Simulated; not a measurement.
# What other settings do to the phonons of BiB (model cell, started as NiAs type)

Wanted: the effect of changed and faulty phonon settings on BiB (model cell, started as NiAs type).

Program: an electronic-structure code. Level of theory: DFT PBEsol, scalar-relativistic, plane waves, PAW. Results are calculated unless marked as measured.

The structure was built from a prototype and need not be the compound's stable phase.

## (1) The starting structure

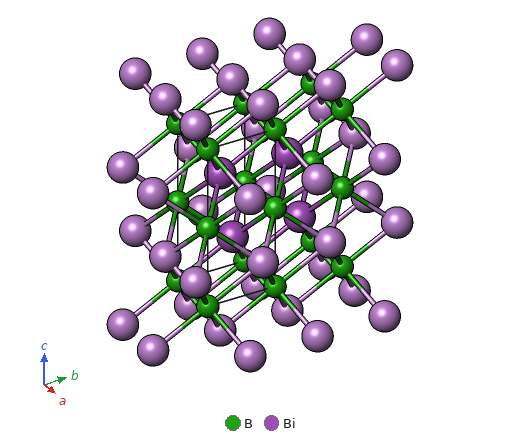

The cell as given, slightly off an axis (boron green, bismuth purple). 1×2×1 cells are drawn. Some periodic images of atoms are drawn too.

## (2) Phonons on a q mesh

The cell comes from relaxations at this level that are not shown. The mesh has a single point along some directions, so zone-edge points there are not solved. Linear response on a 2×2×1 q mesh gives force constants as far as a supercell of that size would.

The input, input.yaml:

```yaml
crystal:
  lattice:
    - [3.7066876533, -3.0001e-06, 0.0]
    - [-1.8533412285, 3.2100871717, 0.0]
    - [0.0, 0.0, 6.0745969964]
  atoms:
    - { symbol: B, position: [0.0, 0.0, 0.0] }
    - { symbol: B, position: [0.0, 0.0, 0.5] }
    - { symbol: Bi, position: [0.3333333333, 0.6666666667, 0.25] }
    - { symbol: Bi, position: [0.6666666667, 0.3333333333, 0.75] }
kpoints:
  mp_grid: { grid: [12, 12, 6] }
hamiltonian:
  xc: pbesol
scf:
  occupations: { method: methfessel_paxton, width: 0.15 }
output:
  eigenvalues: true
phonons:
  method: dfpt
  qmesh: [2, 2, 1]
  temperatures: { t_max: 1000, t_step: 50 }
  qpath:
    path:
      - [[0.0, 0.0, 0.0], [0.5, 0.0, 0.0], [0.33333333, 0.33333333, 0.0], [0.0, 0.0, 0.0], [0.0, 0.0, 0.5], [0.5, 0.0, 0.5], [0.33333333, 0.33333333, 0.5], [0.0, 0.0, 0.5]]
      - [[0.5, 0.0, 0.5], [0.5, 0.0, 0.0]]
      - [[0.33333333, 0.33333333, 0.5], [0.33333333, 0.33333333, 0.0]]
    npoints: 10
```

Launch:

```bash
$ dft run input.yaml --threads 4 --pin off --max-ram 7168MiB --backend cpu --events-out ev --progress --plain --runs-dir out
```

Numbers of over 12 decimals in the logs are rounded to 6 here.

Log:

```text
Engine: dft, aarch64-unknown-linux-gnu
Pseudopotentials: kind: paw
Pseudopotential: B, paw, valence charge 3, recommended cutoff 420 eV (normal), B.paw
Pseudopotential: Bi, paw, valence charge 15, recommended cutoff 420 eV (normal), Bi.paw
Functional definition: PBEsol
  exchange = pbesol_x
  correlation = pbesol_c
Crystal: 4 atoms, lattice volume = 72.280 Å³
Basis set: ecut = 420 eV, 1389 PW (Γ), exchange–correlation on 50×50×96 points (8 copies of the dense FFT grid, shifted against one another)
Bands: 22, of which v1, the nominal top of the filled ones, is band 18 counted from 1 (17 counted from 0)
Symmetry: 24 space group operations
k-points: 76 of 864
Non-local potential: B, projectors of the file, l = 0: 2, l = 1: 2, l = 2: 1
Non-local potential: Bi, projectors of the file, l = 0: 2, l = 1: 2, l = 2: 2, l = 3: 2
PAW form: soft (Blöchl's): semilocal exchange-correlation on the pseudo side does not see the compensation charge
PAW frozen core: B, regenerated for the run's functional, and the local potential with it (the file was generated under x = pbe(κ = 0.804, μ = 0.219515), c = pbe(β = 0.066725))
PAW frozen core: Bi, regenerated for the run's functional, and the local potential with it (the file was generated under x = pbe(κ = 0.804, μ = 0.219515), c = pbe(β = 0.066725))
PAW one-centre angular grid: B, 110 points (default); XC on 64 Gauss nodes
PAW one-centre angular grid: Bi, 590 points (default); XC on 64 Gauss nodes
Initial density: superposition of atomic densities (neutral atoms: chi_scale 0, normalization atom), corrected by the library's trained network
Initial wavefunctions: pseudopotential atomic-orbital guess
Functional: x = pbesol(κ = 0.804, μ = 0.123457), c = pbesol(β = 0.046)
SCF iter   1: F=—  HF=-24784.469082 eV  |F-HF|=—  |Δ(HF+E_count)|=         —  Δρ=4.82e-3  dr2=2.16e-2  ethr=1.77e-3  ⟨swp⟩=5.3  Hψ=7615  notcnv=0
preconditioner: auto → Kerker (q_TF=auto, 2.429 Å⁻¹)  [metal: Δε(μ)=0.029 eV  Ē_g=17.464 eV  σ=0.150 eV  W_gap=0.16  n_scr=22 (ndim 8)  ℏωp=26.2 eV  f_vac=0.000  D(μ)=2.41/eV (n_scr^D=22)]
SCF iter   2: F=—  HF=-24784.463023 eV  |F-HF|=—  |Δ(HF+E_count)|=   6.06e-3  S|Δr|=    0.00e0  Δρ=2.57e-3  dr2=5.69e-3  ethr=6.00e-5  ⟨swp⟩=1.0  Hψ=2283  notcnv=0
SCF iter   3: F=—  HF=-24784.461445 eV  |F-HF|=—  |Δ(HF+E_count)|=   1.58e-3  S|Δr|=    0.00e0  Δρ=4.59e-4  dr2=1.55e-4  ethr=1.58e-5  ⟨swp⟩=2.0  Hψ=2144  notcnv=0
SCF iter   4: F=—  HF=-24784.461410 eV  |F-HF|=—  |Δ(HF+E_count)|=   3.49e-5  S|Δr|=    0.00e0  Δρ=1.75e-4  dr2=2.73e-5  ethr=4.32e-7  ⟨swp⟩=3.0  Hψ=3261  notcnv=0
SCF iter   5: F=—  HF=-24784.461394 eV  |F-HF|=—  |Δ(HF+E_count)|=   1.57e-5  S|Δr|=    0.00e0  Δρ=4.80e-5  dr2=1.44e-6  ethr=7.59e-8  ⟨swp⟩=2.1  Hψ=2313  notcnv=0
SCF iter   6: F=—  HF=-24784.461413 eV  |F-HF|=—  |Δ(HF+E_count)|=   1.90e-5  S|Δr|=    0.00e0  Δρ=9.26e-6  dr2=6.41e-8  ethr=3.99e-9  ⟨swp⟩=2.1  Hψ=2891  notcnv=0
SCF iter   7: F=—  HF=-24784.461413 eV  |F-HF|=—  |Δ(HF+E_count)|=   1.34e-8  S|Δr|=    0.00e0  Δρ=2.38e-6  dr2=3.89e-9  ethr=1.78e-10  ⟨swp⟩=2.1  Hψ=2071  notcnv=0
SCF iter   8: F=—  HF=-24784.461413 eV  |F-HF|=—  |Δ(HF+E_count)|=  5.93e-10  S|Δr|=    0.00e0  Δρ=4.42e-7  dr2=1.39e-10  ethr=1.08e-11  ⟨swp⟩=2.3  Hψ=2496  notcnv=0
SCF iter   9: F=-24784.461413 eV  HF=-24784.461413 eV  |F-HF|=7.28e-12  |Δ(HF+E_count)|=  1.82e-11  S|Δr|=    0.00e0  Δρ=1.13e-7  dr2=6.55e-12  ethr=1.00e-12  ⟨swp⟩=6.6  Hψ=8492  notcnv=0
SCF 1 converged in 9 iterations: F = -24784.461413 eV  dr2 = 6.55e-12
  greatest PAW one-centre occupation: 0.988 electrons in one spin orbital (limit 2), on the Bi atom at site 3 (counted from 0), in its partial waves of l = 2
phonons: the bands overlap, so this run is a metal and interpolates without the dipole-dipole term. If the crystal is really an insulator or semiconductor, its LO-TO splitting is missing
NSCF: frozen V_eff on 76 k-points
WARN: eigensolver did not converge in 10 slots of this pass, the one above among them; of largest residual over every band (k=26): 1 band(s) unlocked (lowest unlocked band 21, counted from 0; max residual 8.40e-3 eV among the unlocked bands, 8.40e-3 eV over every band); of lowest unlocked band (k=8): band 21
NSCF: frozen V_eff on 436 k-points
DFPT response loops at q = (0, 0, 0) (fractional): preconditioner auto → Kerker (q_TF=auto, 2.429 Å⁻¹) (partly filled bands, converged f_vac=0.000); β = 1.00, the filter's whole step (`scf.mixing.beta` (0.50) is not read by the response loops under this deck's `scf.mixing.preconditioner`; to damp them name `kerker` or `kerker_dos`, under which they read `scf.mixing.beta`, and type it under 1.00, their step now; both keys bind the ground state too); Broyden in place of MSR1
NSCF: frozen V_eff on 872 k-points
DFPT response loops at q = (0, -0.5, 0) (fractional): mixed as the last ones told, above
SCF converged after 9 iterations
Stability not checked: this state was not tested for a lower state beside it, because cold or Methfessel-Paxton smearing, or corrected tetrahedra, fill the levels in a way that the test cannot read (fill_not_monotonic; see scf.lower_state_search)
Free energy (F): -24784.461413 eV
Harris-Foulkes:  -24784.461413 eV  (|F-HF|=7.28e-12)
Internal energy: -24784.458478 eV  (E = F + TS)
E sigma→0 (E₀):  -24784.460679 eV
Entropy (-TS):   -0.002936 eV (-0.734 meV/atom)
Fermi energy:    12.311273 eV
--- Per-component energies (eV) ---
  E_band       = -107.411806
  E_kinetic    = 689.581405
  E_local      = -2758.424835  (includes V_loc(G=0)·N_el)
  E_nonlocal   = 1153.295427
  E_hartree    = 875.216084
  E_xc         = -360.988472
  E_vxc        = -360.178369  (∫ρ·V_xc dr)
  E_paw        = -21171.587211  (= ΣΔE_a)
  E_vpaw       = -582.116772  (= ΣTr[D̂ρ^β])
  E_aug_tail   = -0.000918  (compensation charges beyond the density's cutoff)
  E_ewald      = -3211.758884
  E_core_change = 0.208926  (= ΣΔE_core)
  E_smearing   = -0.002936  (= −TS)
  E_closure    = -0.000000  (closes the sum)
  Σ components = -24784.461413   (vs F -24784.461413, Δ=0.00e0)
--- Band table (eV; the first three rows and the last of 76) ---
  k-point 0: bands = [... 14 lower, 11.7944, 11.7944, 12.6824, 13.7433, 13.7433, 13.9934, 13.9934, 14.2670]
  k-point 1: bands = [... 14 lower, 11.8574, 11.8574, 12.8942, 13.2672, 13.2672, 14.1394, 14.5415, 14.5415]
  k-point 2: bands = [... 14 lower, 12.0449, 12.0449, 12.7639, 12.7639, 13.1717, 13.8350, 15.2718, 15.2718]
  k-point 75: bands = [... 14 lower, 6.7665, 6.7665, 11.7017, 11.7017, 13.3269, 13.3269, 13.9594, 13.9594]
--- Phonons (Γ-DFPT): 4 representative perturbations + reference (Σ response iterations 12) ---
  ASR residual: 1.398e-4 → 0.000e0 eV/Å²; symmetrization residual: 1.690e-6 eV/Å²
  ASR residual per site (eV/Å²): 1.58e-5 1.58e-5 1.40e-4 1.40e-4
  Γ frequencies (cm⁻¹): 0.00 0.00 0.00 75.10 75.10 87.54 114.21 191.67 191.67 267.14 267.14 305.27
--- Phonons (arbitrary-q DFPT): 2 irreducible q on the 2×2×1 mesh ---
  q = [0.0000, 0.0000, 0.0000] (star 1, of the zone-centre solve; hermiticity 5.68e-7, symmetrization 1.02e-7): -0.00 -0.00 0.00 75.10 75.10 87.54 114.21 191.67 191.67 267.14 267.14 305.27
  q = [0.0000, -0.5000, 0.0000] (star 3, 6 solved perturbations in 1878 linear systems a pass and spin channel, the states on 436 of 864 k-point pairs; hermiticity 1.09e-7, symmetrization 4.95e-8): 65.02 68.11 69.63 75.18 75.22 115.10 170.70 249.56 250.44 272.22 309.08 365.21
  sum rule: each row above includes the acoustic sum rule's correction from the zone centre's row sums; it moved no ω² by more than (0.63 cm⁻¹)²
  mesh force constants: q→R imaginary residual 1.22e-17; ASR residual 1.398e-4 → 0.000e0 eV/Å²; symmetrization residual 4.441e-15 eV/Å²
  interpolated dispersion: 93 rows × 12 modes
  density of states and harmonic sums: on the 20×20×10 q-mesh, interpolated from the force constants of a 2×2×1 supercell (no non-analytic term)
  largest difference from the sums on the solved wave vectors: F 1.64e-1 eV, S 2.28e-4 and C_V 6.46e-5 eV/K
  zero-point energy: 0.124568 eV/cell   skipped modes (ω ≤ 0): 3   left out of the sums: 6.25e-5 of the cell's modes: C_V's classical limit lies that fraction below 3 k_B per atom; for a crystal, a wire or a layer, F and S can be off by more, and a phonons.interpolated_qmesh denser along its periods is the remedy for the sampling
```

It took 2.4 min on 4 threads of Arm Neoverse V2, shared host; peak memory 2.1 GiB; 9.2 min of CPU time.

This step gave:

- volume per atom: 18.07 Å³
- gap on the k-mesh: 0 eV
- sum-rule residual before enforcement: 1.40e-4 eV/Å²
- point group: 6/mmm
- highest optical mode at the zone centre (no LO-TO term): 305.3 cm⁻¹
- lowest optical zone-centre mode: 75.1 cm⁻¹
- lowest mode on the q mesh (acoustic modes at Γ apart): 65.02 cm⁻¹
- highest frequency at a solved wavevector (no LO-TO term at Γ): 365.2 cm⁻¹

Frequencies (cm⁻¹) solved at each irreducible wavevector; negative means imaginary. Frequencies by wavevector, by row:

| q in reciprocal lattice units | star | mode 1 | mode 2 | mode 3 | mode 4 | mode 10 | mode 11 | mode 12 |
| --- | --- | --- | --- | --- | --- | --- | --- | --- |
| 0 0 0 | 1 | 0 | 0 | 0 | 75.1 | 267.1 | 267.1 | 305.3 |
| 0 -0.5 0 | 3 | 65 | 68.1 | 69.6 | 75.2 | 272.2 | 309.1 | 365.2 |

Symmetry leaves 2 wavevectors to solve. The lowest mode among them, the acoustic zeros apart, lies at q = (0, -0.5, 0) and is real, 65.0 cm⁻¹.

## (3) Test: spin polarisation on

The change under test: spin polarisation on. A non-magnetic cell should fall back to the same result. Against the base run the input also has no q mesh and Gaussian smearing of 0.05 eV.

The input, input.yaml:

```yaml
crystal:
  lattice:
    - [3.7066876533, -3.0001e-06, 0.0]
    - [-1.8533412285, 3.2100871717, 0.0]
    - [0.0, 0.0, 6.0745969964]
  atoms:
    - { symbol: B, position: [0.0, 0.0, 0.0], spin: 1.0 }
    - { symbol: B, position: [0.0, 0.0, 0.5] }
    - { symbol: Bi, position: [0.3333333333, 0.6666666667, 0.25] }
    - { symbol: Bi, position: [0.6666666667, 0.3333333333, 0.75] }
kpoints:
  mp_grid: { grid: [12, 12, 6] }
hamiltonian:
  xc: pbesol
scf:
  occupations: { method: gaussian, width: 0.05 }
output:
  eigenvalues: true
  populations: true
magnetization:
  spin_polarized: true
phonons:
  method: dfpt
```

Log:

```text
[...]
Crystal: 4 atoms, lattice volume = 72.280 Å³
Basis set: ecut = 420 eV, 1389 PW (Γ), exchange–correlation on 50×50×90 points (8 copies of the dense FFT grid, shifted against one another)
Bands: 23, of which v1, the nominal top of the filled ones, is band 18 counted from 1 (17 counted from 0)
Symmetry: 12 space group operations
[...]
k-points: 100 of 864
[...]
Starting moments: Σ|m| = 1 μB on 1 of 4 sites
[...]
SCF 1 converged in 16 iterations: F = -24784.461687 eV  dr2 = 3.01e-12
[...]
Basis set: ecut = 420 eV, 1389 PW (Γ), exchange–correlation on 50×50×96 points (8 copies of the dense FFT grid, shifted against one another)
Bands: 22, of which v1, the nominal top of the filled ones, is band 18 counted from 1 (17 counted from 0)
Symmetry: 24 space group operations
k-points: 242 of 864 (irreducible under 2 space group operations, time reversal used)
[...]
Stability of the state it starts from, as read at its close in the collinear treatment: not read negative (Ritz values of 1 − χ₀K, real part plus size of imaginary part, from 0.45 to 0.51, by its mixing steps under the symmetry group of the SCF that read it); its run was given moments
iter 1 solved again at ethr=1.38e-7 eV; its pass at ethr=3.10e-3 eV (dr2=4.97e-5 eV) is discarded
SCF iter   1: F=—  HF=-24784.461682 eV  |F-HF|=—  |Δ(HF+E_count)|=         —  Δρ=3.79e-7 (↑3.79e-7 ↓3.79e-7)  dr2=3.20e-10  dr2_m=0.00e0  M=0.000 μB ∫|m|=0.000 μB  β_m=0.30  ethr=1.38e-7  ⟨swp⟩=3.5  Hψ=41405  notcnv=0
eigensolver tolerance schedule: the retry pair's looser diagonalisation over-reported the residual by 155538.34 of it (diagonalisation noise at an unbounded share of the residual, at the tolerance the schedule requests for it); recorded, not acted on — ethr = c·dr2/N_el stays at c = 1.0e-1
[...]
spin=Collinear: Kerker preconditioning applied to the charge; magnetization (m = ρ↑ − ρ↓) channel mixes plain (no charge-response kernel on spin).
SCF iter   2: F=—  HF=-24784.461687 eV  |F-HF|=—  |Δ(HF+E_count)|=   4.45e-6  Δρ=1.12e-7 (↑1.12e-7 ↓1.12e-7)  dr2=3.41e-11  dr2_m=0.00e0  M=0.000 μB ∫|m|=0.000 μB  β_m=0.27  ethr=1.00e-12  ⟨swp⟩=4.1  Hψ=15781  notcnv=0
[...]
SCF iter   4: F=-24784.461687 eV  HF=-24784.461687 eV  |F-HF|=1.09e-11  |Δ(HF+E_count)|=  1.09e-10  Δρ=1.60e-8 (↑1.60e-8 ↓1.60e-8)  dr2=8.04e-13  dr2_m=0.00e0  M=0.000 μB ∫|m|=0.000 μB  ethr=1.00e-12  ⟨swp⟩=4.4  Hψ=22393  notcnv=0
SCF 2 converged in 4 iterations: F = -24784.461687 eV  dr2 = 8.04e-13
DFPT response loops at Γ: preconditioner auto → Kerker (q_TF=auto, 2.429 Å⁻¹) (partly filled bands, converged f_vac=0.000); β = 1.00, the filter's whole step (`scf.mixing.beta` (0.30) is not read by the response loops under this deck's `scf.mixing.preconditioner`; to damp them name `kerker` or `kerker_dos`, under which they read `scf.mixing.beta`, and type it under 1.00, their step now; both keys bind the ground state too); Broyden in place of MSR1
SCF converged after 4 iterations
Magnetization: 0.0000 μB (18.0000 up, 18.0000 down)
Absolute magnetization: 0.0000 μB (∫|ρ↑−ρ↓|)
[...]
Per-site moments (μB) at R_I (Å): [(0.0, 1.082460), (0.0, 1.082460), (0.0, 1.082460), (0.0, 1.082460)]
Free energy (F): -24784.461687 eV
[...]
Internal energy: -24784.458160 eV  (E = F + TS)
E sigma→0 (E₀):  -24784.459924 eV
Entropy (-TS):   -0.003526 eV (-0.882 meV/atom)
Fermi energy:    12.315327 eV
[...]
--- Band table (eV; the first three rows and the last of 484) ---
  k-point 0 ↑: bands = [... 14 lower, 11.7941, 11.7941, 12.6821, 13.7430, 13.7430, 13.9934, 13.9934, 14.2664]
  k-point 1 ↑: bands = [... 14 lower, 11.8572, 11.8572, 12.8938, 13.2670, 13.2670, 14.1388, 14.5415, 14.5415]
  k-point 2 ↑: bands = [... 14 lower, 12.0446, 12.0446, 12.7637, 12.7637, 13.1712, 13.8345, 15.2718, 15.2718]
  k-point 241 ↓: bands = [... 14 lower, 7.6626, 7.6626, 10.8449, 10.8449, 13.6320, 13.6320, 14.8666, 14.8666]
--- Phonons (Γ-DFPT): 4 representative perturbations + reference, on 242 of 864 k-points (Σ response iterations 12) ---
  k mesh reduced under 2 symmetry operations, with k and −k counted as one. Each operation leaves every solved perturbation unchanged. A smaller set is not used because it would not reduce the number of displacements times k-points to solve
  ASR residual: 2.720e-5 → 0.000e0 eV/Å²; symmetrization residual: 7.958e-5 eV/Å²
  ASR residual per site (eV/Å²): 2.72e-5 2.72e-5 1.08e-5 1.08e-5
[...]
non-analytic LO–TO correction: not included (Born effective charges unavailable; polar crystals: no LO–TO splitting at Γ)
--- Löwdin populations: 4 sites ---
  site symbol       q [e]    m [muB]
     0      B      3.6674     0.0000
     1      B      3.6674     0.0000
     2     Bi     14.2779     0.0000
     3     Bi     14.2779     0.0000
  spilling = 0.003039 (of n_electrons = 36.000000)
```

The job ended after 1.8 min (4 threads; peak memory 2.4 GiB).

This step gave:

| Quantity | Value |
| --- | --- |
| sum-rule residual before enforcement | 2.72e-5 eV/Å² |
| highest optical mode at the zone centre (no LO-TO term) | 304.2 cm⁻¹ |
| lowest optical zone-centre mode | 75.37 cm⁻¹ |

Patterns of degenerate modes are one choice out of their space. The modes at Γ (shares of kinetic energy by element, %):

| mode | frequency (cm⁻¹) | symmetry | B % | Bi % |
| --- | --- | --- | --- | --- |
| 1 | 0.0 | acoustic | 5 | 95 |
| 2 | 0.0 | acoustic | 5 | 95 |
| 3 | 0.0 | acoustic | 5 | 95 |
| 4 | 75.4 | E2g | 0 | 100 |
| 5 | 75.4 | E2g | 0 | 100 |
| 6 | 88.1 | A2u | 95 | 5 |
| 7 | 112.1 | B1g | 0 | 100 |
| 8 | 191.9 | E2u | 100 | 0 |
| 9 | 191.9 | E2u | 100 | 0 |
| 10 | 267.5 | E1u | 95 | 5 |
| 11 | 267.5 | E1u | 95 | 5 |
| 12 | 304.2 | B2u | 100 | 0 |

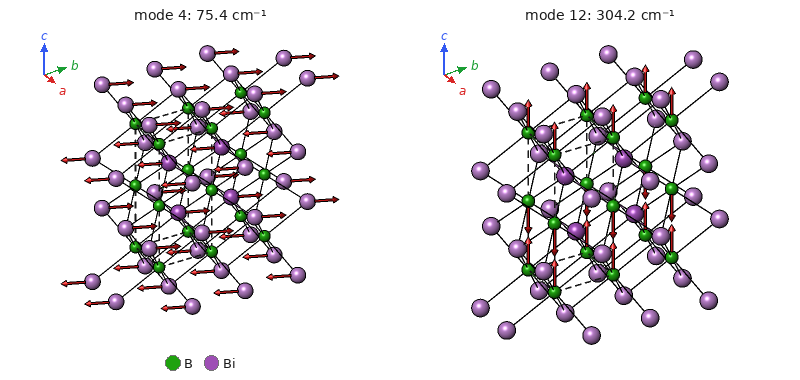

Displacement patterns of modes 4 and 12 at Γ; arrows are exaggerated. 1×2×1 cells are drawn. Some periodic images of atoms are drawn too.

With spin polarisation on the modes at Γ move by up to 2.1 cm⁻¹.

(Part 1 of 2 ends here.)

[Logs are printed without paths, hosts, clocks, repeated set-up lines and the standing remarks that a program may print on its own settings, such as how far it seeks lower states.]

[Hosts, paths, dates, database ids (printed as entryN), source tags and the programs' standing remarks are cut or masked in the printed files.]
